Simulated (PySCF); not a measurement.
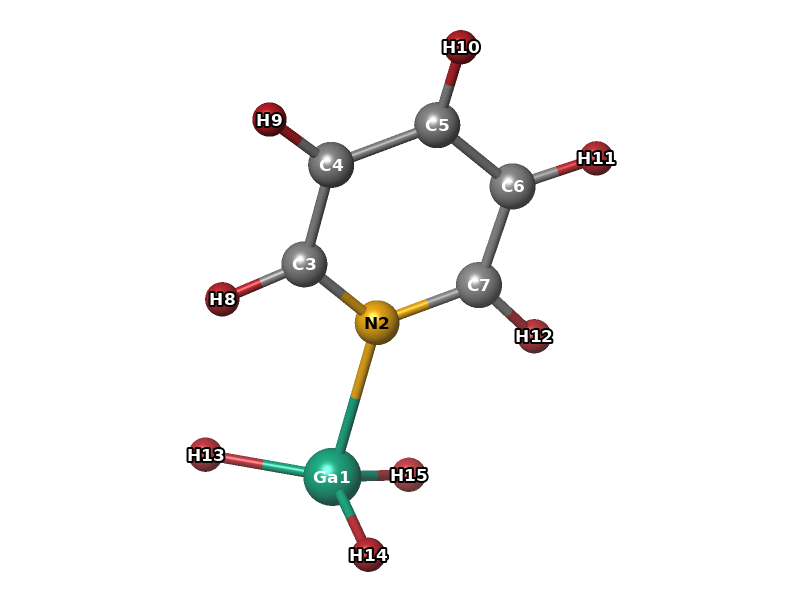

The geometry was computed by an optimisation with PBE0-D3(BJ)/def2-SVP. No frequency run is at hand to confirm it as a minimum. Level of theory: PBE/pcJ-1 (pcSseg-1 on Ga) indirect spin-spin coupling, non-relativistic, gas phase (PySCF 2.14.0). Isotopes: 13C, 1H, 15N.

Give the spin–spin coupling constants of these pairs, with the number of bonds between them: N2/C3, N2/C7, N2/H13, N2/C4, N2/H14, N2/H15, N2/H12, N2/C6, N2/H8, N2/H9, N2/H11, N2/C5.

```tsv
pair	bonds apart	J (Hz)
N2, C3	1	−3.2
N2, C7	1	−3.2
N2, H13	2	−3.5
N2, C4	2	2.1
N2, H14	2	−2.8
N2, H15	2	−3.4
N2, H12	2	−7.7
N2, C6	2	2.1
N2, H8	2	−7.6
N2, H9	3	−2.2
N2, H11	3	−2.2
N2, C5	3	−4.1
```

Time and hardware: the PBE/pcJ-1 Ga:pcSseg-1 indirect spin-spin coupling run behind this took 3.1 min of wall time on one thread of Intel Xeon at 2.5 GHz. Shared host.
